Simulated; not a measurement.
Run report: AlH$_{3}$Cl$_{2}$O, molecular dynamics (part 1 of 3)

AlH$_{3}$Cl$_{2}$O, computed with RKS B3LYP-D4/6-31G*.

It belongs to a series of runs on one base structure; here: dynamics from the highest image of the converged band.

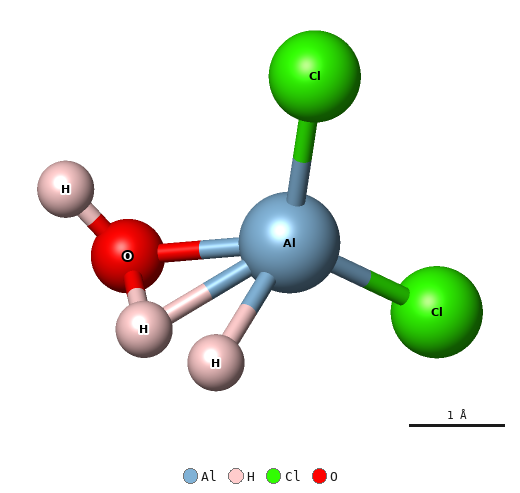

Figure 1. The input geometry (ball-and-stick view, seen at a tilt). Sticks mark near contacts.

Input file:
```yaml
crystal:
  periodic: [false, false, false]
  atoms:
    - { symbol: Al, position_ang: [0.064804, -0.297511, -0.110226] }
    - { symbol: H, position_ang: [0.026875, -0.065503, 1.627805] }
    - { symbol: Cl, position_ang: [1.838933, 0.4125, -0.971064] }
    - { symbol: Cl, position_ang: [-1.801307, 0.139156, -0.984385] }
    - { symbol: O, position_ang: [0.138687, -1.995579, 0.602035] }
    - { symbol: H, position_ang: [-0.617309, -2.602162, 0.521592] }
    - { symbol: H, position_ang: [0.020617, -1.115999, 1.498242] }
basis:
  gaussian: { orbitals: "6-31G*" }
hamiltonian:
  xc: b3lyp
  dispersion: d4
md:
  timestep: 0.5
  n_steps: 200
  ensemble: nve
  temperature: 100.0
  initial_velocities: maxwell_boltzmann
  seed: 10182
```

Hardware: 1 thread of Arm Neoverse V1, 24 GiB of memory available, shared host.

Launched with:
```bash
dft run input.yaml --threads 1 --pin off --max-ram 2048MiB --backend cpu --events-out ev --progress --plain --runs-dir out
```

What the program printed:
```
Engine: dft, aarch64-unknown-linux-gnu
Functional definition: B3LYP
  parameter a0 = 0.2
  parameter ax = 0.72
  parameter ac = 0.81
  exchange = (1 - a0 - ax)*slater_x + ax*b88_x + a0*exact_x
  correlation = (1 - ac)*vwn_rpa_c + ac*lyp_c
788 factors; integrals over basis functions are off by at most 5.3e-4 eV
mean field evaluation 1: about -33737.2472 eV, gradient 4.9e1 eV
mean field evaluation 2: about -33727.8372 eV, gradient 8.6e1 eV
mean field evaluation 4: about -33741.5591 eV, gradient 2.5e0 eV
mean field evaluation 8: about -33741.5872 eV, gradient 2.0e-2 eV
mean field -33741.58719197 eV, -1239.9804584357 hartree, gradient 9.2e-6 eV, S^2 0.000000; 0 other end points of the search recorded, 0 dependent functions left out
the calculation of the forces begins
reference -33741.58744560 eV, -1239.9804677566 hartree; 29, 29 occupied and 49, 49 virtual orbitals, 788 factors
md step     0: t =     0.00 fs  T =   100.0 K  F+E_penalty+E_count = -33741.84596017 eV  E_kin = 0.064630 eV  conserved = -33741.78133017 eV  (25 SCF iters)
these checks for a lower state are left out or cut short: starts, cluster_reference, orbital_swaps, neighbouring_geometries, increment
788 factors; integrals over basis functions are off by at most 5.3e-4 eV
mean field evaluation 16: about -33741.5738 eV, gradient 3.2e-1 eV
mean field -33741.58650276 eV, -1239.9804331076 hartree, gradient 8.8e-6 eV, S^2 0.000000; 0 other end points of the search recorded, 0 dependent functions left out
the calculation of the forces begins
reference -33741.58675644 eV, -1239.9804424301 hartree; 29, 29 occupied and 49, 49 virtual orbitals, 788 factors
md step     1: t =     0.50 fs  T =    98.9 K  F+E_penalty+E_count = -33741.84524984 eV  E_kin = 0.063928 eV  conserved = -33741.78132167 eV  (23 SCF iters)
[... from here on the SCF iterations and repeated set-up lines of each step are left out, up to the last step ...]
md step     2: t =     1.00 fs  T =    95.8 K  F+E_penalty+E_count = -33741.84322341 eV  E_kin = 0.061927 eV  conserved = -33741.78129687 eV  (23 SCF iters)
md step     3: t =     1.50 fs  T =    91.3 K  F+E_penalty+E_count = -33741.84027006 eV  E_kin = 0.059006 eV  conserved = -33741.78126451 eV  (23 SCF iters)
md step     4: t =     2.00 fs  T =    86.1 K  F+E_penalty+E_count = -33741.83689871 eV  E_kin = 0.055664 eV  conserved = -33741.78123423 eV  (23 SCF iters)
md step     5: t =     2.50 fs  T =    81.0 K  F+E_penalty+E_count = -33741.83358761 eV  E_kin = 0.052374 eV  conserved = -33741.78121316 eV  (23 SCF iters)
md step     6: t =     3.00 fs  T =    76.5 K  F+E_penalty+E_count = -33741.83067111 eV  E_kin = 0.049467 eV  conserved = -33741.78120388 eV  (23 SCF iters)
md step     7: t =     3.50 fs  T =    72.9 K  F+E_penalty+E_count = -33741.82829936 eV  E_kin = 0.047096 eV  conserved = -33741.78120378 eV  (23 SCF iters)
md step     8: t =     4.00 fs  T =    70.0 K  F+E_penalty+E_count = -33741.82647924 eV  E_kin = 0.045273 eV  conserved = -33741.78120650 eV  (23 SCF iters)
md step     9: t =     4.50 fs  T =    68.0 K  F+E_penalty+E_count = -33741.82517382 eV  E_kin = 0.043969 eV  conserved = -33741.78120496 eV  (23 SCF iters)
md step    10: t =     5.00 fs  T =    66.9 K  F+E_penalty+E_count = -33741.82441247 eV  E_kin = 0.043218 eV  conserved = -33741.78119495 eV  (23 SCF iters)
md step    11: t =     5.50 fs  T =    66.8 K  F+E_penalty+E_count = -33741.82435482 eV  E_kin = 0.043177 eV  conserved = -33741.78117787 eV  (23 SCF iters)
md step    12: t =     6.00 fs  T =    68.2 K  F+E_penalty+E_count = -33741.82526750 eV  E_kin = 0.044107 eV  conserved = -33741.78116066 eV  (23 SCF iters)
md step    13: t =     6.50 fs  T =    71.6 K  F+E_penalty+E_count = -33741.82741722 eV  E_kin = 0.046265 eV  conserved = -33741.78115213 eV  (23 SCF iters)
md step    14: t =     7.00 fs  T =    77.0 K  F+E_penalty+E_count = -33741.83093748 eV  E_kin = 0.049780 eV  conserved = -33741.78115727 eV  (23 SCF iters)
md step    15: t =     7.50 fs  T =    84.5 K  F+E_penalty+E_count = -33741.83575403 eV  E_kin = 0.054581 eV  conserved = -33741.78117341 eV  (23 SCF iters)
md step    16: t =     8.00 fs  T =    93.5 K  F+E_penalty+E_count = -33741.84162784 eV  E_kin = 0.060437 eV  conserved = -33741.78119085 eV  (23 SCF iters)
md step    17: t =     8.50 fs  T =   103.8 K  F+E_penalty+E_count = -33741.84830581 eV  E_kin = 0.067108 eV  conserved = -33741.78119738 eV  (24 SCF iters)
md step    18: t =     9.00 fs  T =   115.3 K  F+E_penalty+E_count = -33741.85570663 eV  E_kin = 0.074521 eV  conserved = -33741.78118564 eV  (27 SCF iters)
md step    19: t =     9.50 fs  T =   128.2 K  F+E_penalty+E_count = -33741.86404322 eV  E_kin = 0.082888 eV  conserved = -33741.78115549 eV  (27 SCF iters)
md step    20: t =    10.00 fs  T =   143.4 K  F+E_penalty+E_count = -33741.87382570 eV  E_kin = 0.092710 eV  conserved = -33741.78111575 eV  (27 SCF iters)
md step    21: t =    10.50 fs  T =   161.9 K  F+E_penalty+E_count = -33741.88573287 eV  E_kin = 0.104652 eV  conserved = -33741.78108116 eV  (25 SCF iters)
md step    22: t =    11.00 fs  T =   184.6 K  F+E_penalty+E_count = -33741.90039283 eV  E_kin = 0.119324 eV  conserved = -33741.78106867 eV  (27 SCF iters)
md step    23: t =    11.50 fs  T =   212.0 K  F+E_penalty+E_count = -33741.91813761 eV  E_kin = 0.137046 eV  conserved = -33741.78109154 eV  (27 SCF iters)
md step    24: t =    12.00 fs  T =   244.0 K  F+E_penalty+E_count = -33741.93881944 eV  E_kin = 0.157666 eV  conserved = -33741.78115309 eV  (27 SCF iters)
md step    25: t =    12.50 fs  T =   279.3 K  F+E_penalty+E_count = -33741.96178105 eV  E_kin = 0.180541 eV  conserved = -33741.78123982 eV  (27 SCF iters, 3 dispersion substeps)
md step    26: t =    13.00 fs  T =   316.8 K  F+E_penalty+E_count = -33741.98605567 eV  E_kin = 0.204732 eV  conserved = -33741.78132378 eV  (27 SCF iters, 3 dispersion substeps)
md step    27: t =    13.50 fs  T =   355.0 K  F+E_penalty+E_count = -33742.01082373 eV  E_kin = 0.229462 eV  conserved = -33741.78136154 eV  (27 SCF iters, 3 dispersion substeps)
md step    28: t =    14.00 fs  T =   394.1 K  F+E_penalty+E_count = -33742.03603924 eV  E_kin = 0.254724 eV  conserved = -33741.78131511 eV  (27 SCF iters, 3 dispersion substeps)
md step    29: t =    14.50 fs  T =   435.9 K  F+E_penalty+E_count = -33742.06290790 eV  E_kin = 0.281719 eV  conserved = -33741.78118912 eV  (27 SCF iters, 3 dispersion substeps)
md step    30: t =    15.00 fs  T =   483.7 K  F+E_penalty+E_count = -33742.09368828 eV  E_kin = 0.312629 eV  conserved = -33741.78105932 eV  (27 SCF iters, 3 dispersion substeps)
md step    31: t =    15.50 fs  T =   540.7 K  F+E_penalty+E_count = -33742.13048042 eV  E_kin = 0.349438 eV  conserved = -33741.78104230 eV  (27 SCF iters, 3 dispersion substeps)
md step    32: t =    16.00 fs  T =   607.0 K  F+E_penalty+E_count = -33742.17350021 eV  E_kin = 0.392296 eV  conserved = -33741.78120450 eV  (27 SCF iters, 3 dispersion substeps)
md step    33: t =    16.50 fs  T =   678.7 K  F+E_penalty+E_count = -33742.22016355 eV  E_kin = 0.438674 eV  conserved = -33741.78148971 eV  (27 SCF iters, 3 dispersion substeps)
md step    34: t =    17.00 fs  T =   749.2 K  F+E_penalty+E_count = -33742.26597781 eV  E_kin = 0.484225 eV  conserved = -33741.78175285 eV  (27 SCF iters, 3 dispersion substeps)
md step    35: t =    17.50 fs  T =   812.1 K  F+E_penalty+E_count = -33742.30674370 eV  E_kin = 0.524877 eV  conserved = -33741.78186646 eV  (27 SCF iters, 3 dispersion substeps)
md step    36: t =    18.00 fs  T =   864.5 K  F+E_penalty+E_count = -33742.34051870 eV  E_kin = 0.558722 eV  conserved = -33741.78179662 eV  (27 SCF iters, 3 dispersion substeps)
md step    37: t =    18.50 fs  T =   907.6 K  F+E_penalty+E_count = -33742.36820336 eV  E_kin = 0.586605 eV  conserved = -33741.78159833 eV  (27 SCF iters, 3 dispersion substeps)
md step    38: t =    19.00 fs  T =   946.0 K  F+E_penalty+E_count = -33742.39274180 eV  E_kin = 0.611372 eV  conserved = -33741.78136952 eV  (27 SCF iters, 3 dispersion substeps)
md step    39: t =    19.50 fs  T =   984.7 K  F+E_penalty+E_count = -33742.41760591 eV  E_kin = 0.636399 eV  conserved = -33741.78120641 eV  (27 SCF iters, 3 dispersion substeps)
md step    40: t =    20.00 fs  T =  1027.5 K  F+E_penalty+E_count = -33742.44527108 eV  E_kin = 0.664093 eV  conserved = -33741.78117785 eV  (25 SCF iters, 3 dispersion substeps)
md step    41: t =    20.50 fs  T =  1075.1 K  F+E_penalty+E_count = -33742.47614247 eV  E_kin = 0.694831 eV  conserved = -33741.78131100 eV  (27 SCF iters, 3 dispersion substeps)
md step    42: t =    21.00 fs  T =  1124.2 K  F+E_penalty+E_count = -33742.50817499 eV  E_kin = 0.726601 eV  conserved = -33741.78157386 eV  (27 SCF iters, 3 dispersion substeps)
md step    43: t =    21.50 fs  T =  1169.1 K  F+E_penalty+E_count = -33742.53742067 eV  E_kin = 0.755563 eV  conserved = -33741.78185761 eV  (27 SCF iters, 3 dispersion substeps)
md step    44: t =    22.00 fs  T =  1203.4 K  F+E_penalty+E_count = -33742.55974152 eV  E_kin = 0.777752 eV  conserved = -33741.78198968 eV  (27 SCF iters, 3 dispersion substeps)
md step    45: t =    22.50 fs  T =  1224.8 K  F+E_penalty+E_count = -33742.57340334 eV  E_kin = 0.791576 eV  conserved = -33741.78182730 eV  (27 SCF iters, 3 dispersion substeps)
md step    46: t =    23.00 fs  T =  1237.3 K  F+E_penalty+E_count = -33742.58106184 eV  E_kin = 0.799645 eV  conserved = -33741.78141728 eV  (27 SCF iters, 3 dispersion substeps)
md step    47: t =    23.50 fs  T =  1249.9 K  F+E_penalty+E_count = -33742.58885645 eV  E_kin = 0.807800 eV  conserved = -33741.78105686 eV  (28 SCF iters, 3 dispersion substeps)
md step    48: t =    24.00 fs  T =  1270.2 K  F+E_penalty+E_count = -33742.60199962 eV  E_kin = 0.820939 eV  conserved = -33741.78106108 eV  (28 SCF iters, 3 dispersion substeps)
md step    49: t =    24.50 fs  T =  1297.9 K  F+E_penalty+E_count = -33742.62028657 eV  E_kin = 0.838859 eV  conserved = -33741.78142723 eV  (28 SCF iters, 3 dispersion substeps)
md step    50: t =    25.00 fs  T =  1325.0 K  F+E_penalty+E_count = -33742.63817828 eV  E_kin = 0.856341 eV  conserved = -33741.78183681 eV  (28 SCF iters, 3 dispersion substeps)
md step    51: t =    25.50 fs  T =  1342.1 K  F+E_penalty+E_count = -33742.64941305 eV  E_kin = 0.867420 eV  conserved = -33741.78199315 eV  (28 SCF iters, 3 dispersion substeps)
md step    52: t =    26.00 fs  T =  1345.5 K  F+E_penalty+E_count = -33742.65146532 eV  E_kin = 0.869620 eV  conserved = -33741.78184525 eV  (28 SCF iters, 3 dispersion substeps)
md step    53: t =    26.50 fs  T =  1338.3 K  F+E_penalty+E_count = -33742.64648112 eV  E_kin = 0.864949 eV  conserved = -33741.78153241 eV  (27 SCF iters, 3 dispersion substeps)
md step    54: t =    27.00 fs  T =  1327.6 K  F+E_penalty+E_count = -33742.63924659 eV  E_kin = 0.858014 eV  conserved = -33741.78123216 eV  (27 SCF iters, 3 dispersion substeps)
md step    55: t =    27.50 fs  T =  1320.4 K  F+E_penalty+E_count = -33742.63441756 eV  E_kin = 0.853348 eV  conserved = -33741.78107003 eV  (27 SCF iters, 3 dispersion substeps)
md step    56: t =    28.00 fs  T =  1320.5 K  F+E_penalty+E_count = -33742.63452440 eV  E_kin = 0.853421 eV  conserved = -33741.78110319 eV  (27 SCF iters, 3 dispersion substeps)
md step    57: t =    28.50 fs  T =  1327.2 K  F+E_penalty+E_count = -33742.63906974 eV  E_kin = 0.857745 eV  conserved = -33741.78132438 eV  (27 SCF iters, 3 dispersion substeps)
md step    58: t =    29.00 fs  T =  1335.3 K  F+E_penalty+E_count = -33742.64464284 eV  E_kin = 0.862996 eV  conserved = -33741.78164656 eV  (27 SCF iters, 3 dispersion substeps)
md step    59: t =    29.50 fs  T =  1337.5 K  F+E_penalty+E_count = -33742.64631817 eV  E_kin = 0.864423 eV  conserved = -33741.78189554 eV  (25 SCF iters, 3 dispersion substeps)
md step    60: t =    30.00 fs  T =  1328.4 K  F+E_penalty+E_count = -33742.64041882 eV  E_kin = 0.858546 eV  conserved = -33741.78187238 eV  (27 SCF iters, 3 dispersion substeps)
md step    61: t =    30.50 fs  T =  1309.0 K  F+E_penalty+E_count = -33742.62750065 eV  E_kin = 0.845983 eV  conserved = -33741.78151791 eV  (27 SCF iters, 3 dispersion substeps)
md step    62: t =    31.00 fs  T =  1287.3 K  F+E_penalty+E_count = -33742.61304226 eV  E_kin = 0.831984 eV  conserved = -33741.78105793 eV  (27 SCF iters, 3 dispersion substeps)
md step    63: t =    31.50 fs  T =  1273.5 K  F+E_penalty+E_count = -33742.60393271 eV  E_kin = 0.823054 eV  conserved = -33741.78087849 eV  (23 SCF iters, 3 dispersion substeps)
md step    64: t =    32.00 fs  T =  1271.4 K  F+E_penalty+E_count = -33742.60284320 eV  E_kin = 0.821712 eV  conserved = -33741.78113108 eV  (22 SCF iters, 3 dispersion substeps)
md step    65: t =    32.50 fs  T =  1275.7 K  F+E_penalty+E_count = -33742.60605788 eV  E_kin = 0.824498 eV  conserved = -33741.78155943 eV  (27 SCF iters, 3 dispersion substeps)
md step    66: t =    33.00 fs  T =  1277.0 K  F+E_penalty+E_count = -33742.60713673 eV  E_kin = 0.825337 eV  conserved = -33741.78179950 eV  (27 SCF iters, 3 dispersion substeps)
md step    67: t =    33.50 fs  T =  1269.6 K  F+E_penalty+E_count = -33742.60229311 eV  E_kin = 0.820575 eV  conserved = -33741.78171834 eV  (27 SCF iters, 3 dispersion substeps)
md step    68: t =    34.00 fs  T =  1255.1 K  F+E_penalty+E_count = -33742.59257714 eV  E_kin = 0.811148 eV  conserved = -33741.78142936 eV  (27 SCF iters, 3 dispersion substeps)
md step    69: t =    34.50 fs  T =  1239.7 K  F+E_penalty+E_count = -33742.58233218 eV  E_kin = 0.801210 eV  conserved = -33741.78112258 eV  (22 SCF iters, 3 dispersion substeps)
md step    70: t =    35.00 fs  T =  1230.6 K  F+E_penalty+E_count = -33742.57628404 eV  E_kin = 0.795343 eV  conserved = -33741.78094125 eV  (23 SCF iters, 3 dispersion substeps)
md step    71: t =    35.50 fs  T =  1232.1 K  F+E_penalty+E_count = -33742.57724888 eV  E_kin = 0.796296 eV  conserved = -33741.78095286 eV  (23 SCF iters, 3 dispersion substeps)
md step    72: t =    36.00 fs  T =  1243.8 K  F+E_penalty+E_count = -33742.58504326 eV  E_kin = 0.803886 eV  conserved = -33741.78115702 eV  (23 SCF iters, 3 dispersion substeps)
md step    73: t =    36.50 fs  T =  1261.1 K  F+E_penalty+E_count = -33742.59649528 eV  E_kin = 0.815017 eV  conserved = -33741.78147865 eV  (23 SCF iters, 3 dispersion substeps)
md step    74: t =    37.00 fs  T =  1276.4 K  F+E_penalty+E_count = -33742.60666916 eV  E_kin = 0.824912 eV  conserved = -33741.78175677 eV  (22 SCF iters, 3 dispersion substeps)
md step    75: t =    37.50 fs  T =  1283.7 K  F+E_penalty+E_count = -33742.61143672 eV  E_kin = 0.829647 eV  conserved = -33741.78178981 eV  (27 SCF iters, 3 dispersion substeps)
md step    76: t =    38.00 fs  T =  1282.7 K  F+E_penalty+E_count = -33742.61052551 eV  E_kin = 0.829038 eV  conserved = -33741.78148738 eV  (22 SCF iters, 3 dispersion substeps)
md step    77: t =    38.50 fs  T =  1280.6 K  F+E_penalty+E_count = -33742.60866908 eV  E_kin = 0.827628 eV  conserved = -33741.78104111 eV  (23 SCF iters, 3 dispersion substeps)
md step    78: t =    39.00 fs  T =  1286.9 K  F+E_penalty+E_count = -33742.61255655 eV  E_kin = 0.831708 eV  conserved = -33741.78084862 eV  (23 SCF iters, 3 dispersion substeps)
md step    79: t =    39.50 fs  T =  1305.7 K  F+E_penalty+E_count = -33742.62500727 eV  E_kin = 0.843893 eV  conserved = -33741.78111408 eV  (23 SCF iters, 3 dispersion substeps)
md step    80: t =    40.00 fs  T =  1331.4 K  F+E_penalty+E_count = -33742.64206558 eV  E_kin = 0.860465 eV  conserved = -33741.78160084 eV  (25 SCF iters, 3 dispersion substeps)
md step    81: t =    40.50 fs  T =  1353.1 K  F+E_penalty+E_count = -33742.65639410 eV  E_kin = 0.874490 eV  conserved = -33741.78190415 eV  (27 SCF iters, 3 dispersion substeps)
md step    82: t =    41.00 fs  T =  1363.7 K  F+E_penalty+E_count = -33742.66321688 eV  E_kin = 0.881368 eV  conserved = -33741.78184849 eV  (27 SCF iters, 3 dispersion substeps)
md step    83: t =    41.50 fs  T =  1364.1 K  F+E_penalty+E_count = -33742.66313455 eV  E_kin = 0.881588 eV  conserved = -33741.78154645 eV  (27 SCF iters, 3 dispersion substeps)
md step    84: t =    42.00 fs  T =  1360.7 K  F+E_penalty+E_count = -33742.66063286 eV  E_kin = 0.879416 eV  conserved = -33741.78121690 eV  (22 SCF iters, 3 dispersion substeps)
md step    85: t =    42.50 fs  T =  1361.2 K  F+E_penalty+E_count = -33742.66076881 eV  E_kin = 0.879739 eV  conserved = -33741.78102931 eV  (23 SCF iters, 3 dispersion substeps)
md step    86: t =    43.00 fs  T =  1370.0 K  F+E_penalty+E_count = -33742.66646302 eV  E_kin = 0.885404 eV  conserved = -33741.78105858 eV  (23 SCF iters, 3 dispersion substeps)
md step    87: t =    43.50 fs  T =  1386.3 K  F+E_penalty+E_count = -33742.67726934 eV  E_kin = 0.895976 eV  conserved = -33741.78129317 eV  (24 SCF iters, 3 dispersion substeps)
md step    88: t =    44.00 fs  T =  1404.8 K  F+E_penalty+E_count = -33742.68954967 eV  E_kin = 0.907909 eV  conserved = -33741.78164097 eV  (29 SCF iters, 3 dispersion substeps)
md step    89: t =    44.50 fs  T =  1417.4 K  F+E_penalty+E_count = -33742.69797613 eV  E_kin = 0.916048 eV  conserved = -33741.78192833 eV  (28 SCF iters, 3 dispersion substeps)
```
